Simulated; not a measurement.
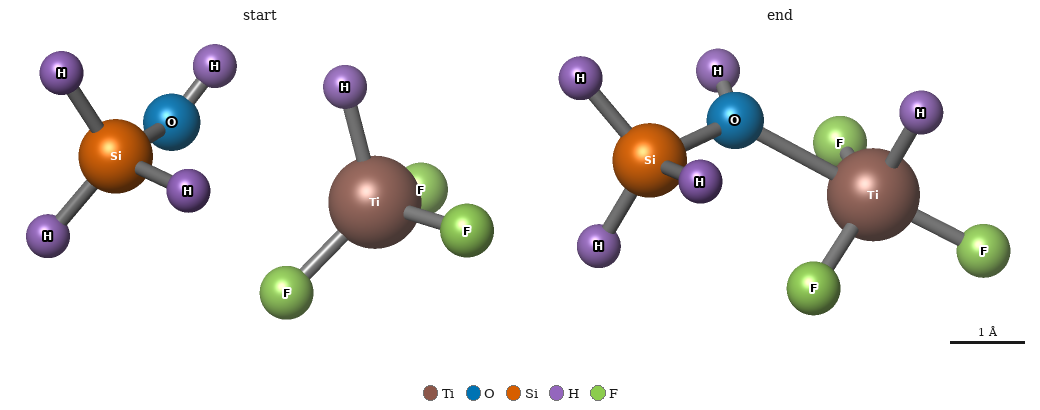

The structure of TiSiH$_{5}$OF$_{3}$ before (left) and after (right) a relaxation, at one scale.

Style: ball-and-stick. Shown at a tilt.

The run was meant to prepare an end point of a later path (reaction) calculation, from a guessed geometry; whether the relaxed structure still is that end point isn't judged here.

Theory: RHF/def2-SVP. Settings: no spin polarisation; force threshold 0.03 eV/Å; at most 50 steps.

Question: Summarise the run.

Answer: After 21 accepted moves (22 points after the start) the energy has fallen by 19.4 kcal/mol. Largest force component: 1 eV/Å at the start, 0.027 eV/Å at the end. The line search rejected the trial step at point 18 of the run, counted from 0. The largest move after the best rigid fit is that of an F atom, 1.58 Å. By element the largest moves are F 1.58 Å, H 1.26 Å, O 0.60 Å, Ti 0.49 Å, Si 0.31 Å. Among the contacts that change: O–Ti 3.123 → 2.223 Å, Si–Ti 4.280 → 3.532 Å, H–Ti 3.019 → 2.719 Å, H–Ti 1.686 → 1.634 Å. New bonds form, among them: O–Ti (3.12 → 2.22 Å). Among the angles between lasting bonds that change: F–Ti–F 110.8° → 128.5°, F–Ti–F 110.6° → 101.8°, F–Ti–F 109.3° → 101.4°. Among other motions, groups turn about O–Si by about 80°.

Limits of the set-up: Hartree-Fock leaves out electron correlation.

Time and hardware: the run behind this (11 atoms in its input) took 18 s of wall time on 4 threads of AMD EPYC 9B45 (Zen 5), with a peak memory of 0.34 GiB. Command: `dft run input.yaml --threads 4 --pin off --max-ram 5120MiB --backend cpu --events-out ev --progress --plain --runs-dir out`. The host was shared, so the time is rough. The program was a development build.
